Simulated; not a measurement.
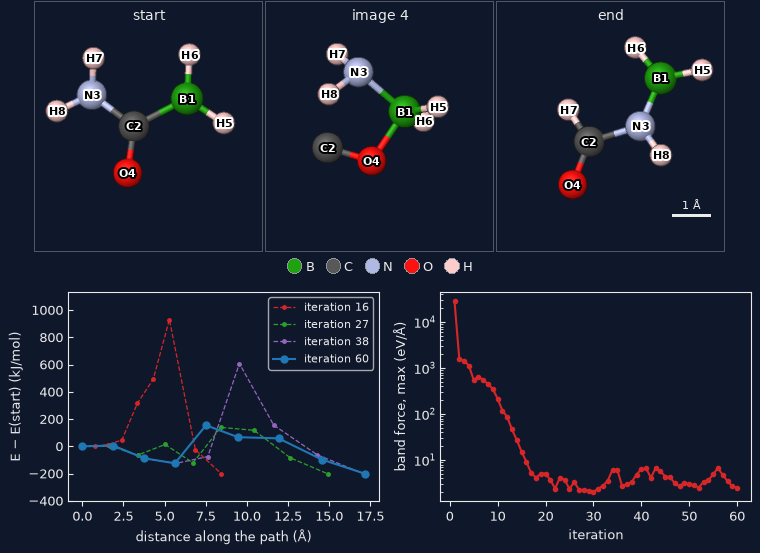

A nudged-elastic-band calculation for CH₄BNO. Images are numbered from 0 (start) to 8 (end). The plot follows the band through its iterations. A ball-and-stick model, seen face on.

Theory: UKS BHLYP-D4/STO-3G. Settings: 7 movable images; climbing image; force threshold 0.05 eV/Å; iteration limit 60; starting path through a guess of the saddle point.

Question: Did the band converge, and can the barrier be trusted?

Answer: The result isn't final. The band hadn't converged when the run stopped after 60 iterations. The largest component of the band force went from 28000 to 2.5 eV/Å. The barrier read from it is provisional: over the last two iterations the highest image moved from 96.4 kJ/mol to 154.6 kJ/mol. The first iteration put the highest image at 269284.0 kJ/mol. Relative to the start the highest point is image 4 at +154.6 kJ/mol and the end lies at −200.9 kJ/mol, but the profile dips to −124.5 kJ/mol at image 3 on the way, so there may be more than one step; on an unconverged band the side maxima are provisional.

Limits of the set-up: STO-3G is a minimal basis, so the numbers are rough.

Time and hardware: the BHLYP-D4/STO-3G path search behind this (8 atoms in its input) lasted 6.2 min of wall time on one thread of Intel Xeon 6975P-C (Granite Rapids), with a peak memory of 0.12 GiB. The host was shared, so the time is rough. The program was a development build.
